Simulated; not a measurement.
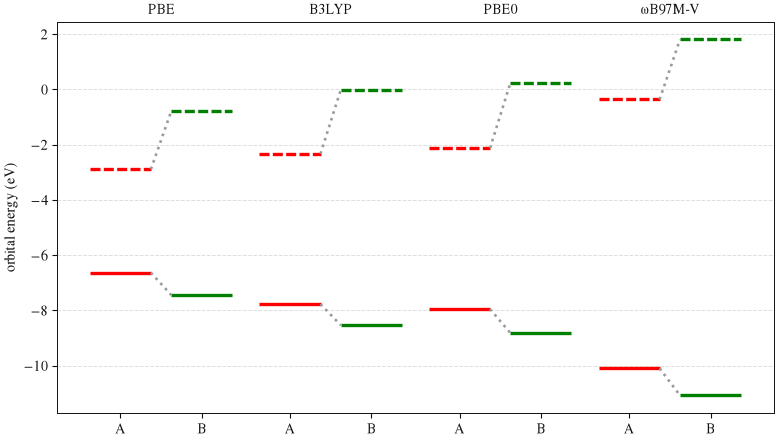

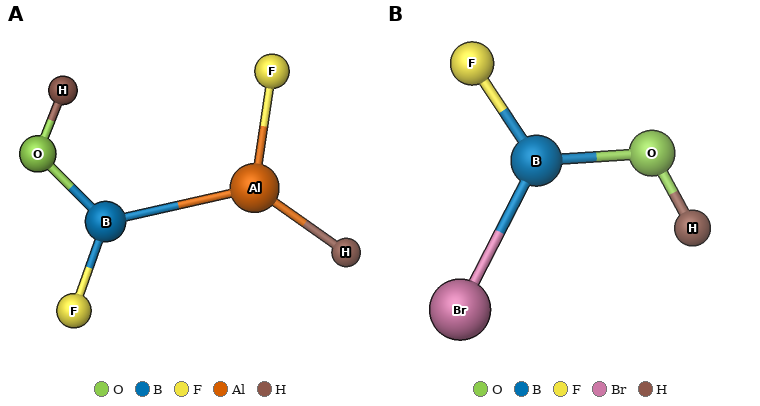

One change: A, AlBH₂OF₂ (SMILES O[B](F)[AlH][F]), becomes B, BHOBrF (SMILES OB(F)Br). AlHF (bound through Al) on B is replaced by Br. HOMO (solid) and LUMO (dashed) computed in def2-TZVPP at PBE0-D4/def2-TZVP geometries, both minima by their frequencies, gas phase. Empty levels above zero depend strongly on the basis.

> What does the change do to HOMO and LUMO?

PBE: the HOMO falls by 0.81 eV, the LUMO rises by 2.10 eV, and the separation goes from 3.75 to 6.66 eV. B3LYP: the HOMO falls by 0.77 eV, the LUMO rises by 2.33 eV, and the separation goes from 5.44 to 8.54 eV. PBE0: the HOMO falls by 0.87 eV, the LUMO rises by 2.36 eV, and the separation goes from 5.83 to 9.06 eV. ωB97M-V: the HOMO falls by 0.98 eV, the LUMO rises by 2.17 eV, and the separation goes from 9.74 to 12.89 eV.

> Do the functionals agree on the effect?

They agree on the direction for both levels; the HOMO shift lies between −0.98 and −0.77 eV and the LUMO shift between 2.10 and 2.36 eV, while the separations themselves differ by up to 6.2 eV between functionals.

Known limits of this run: one conformer of each flexible molecule.
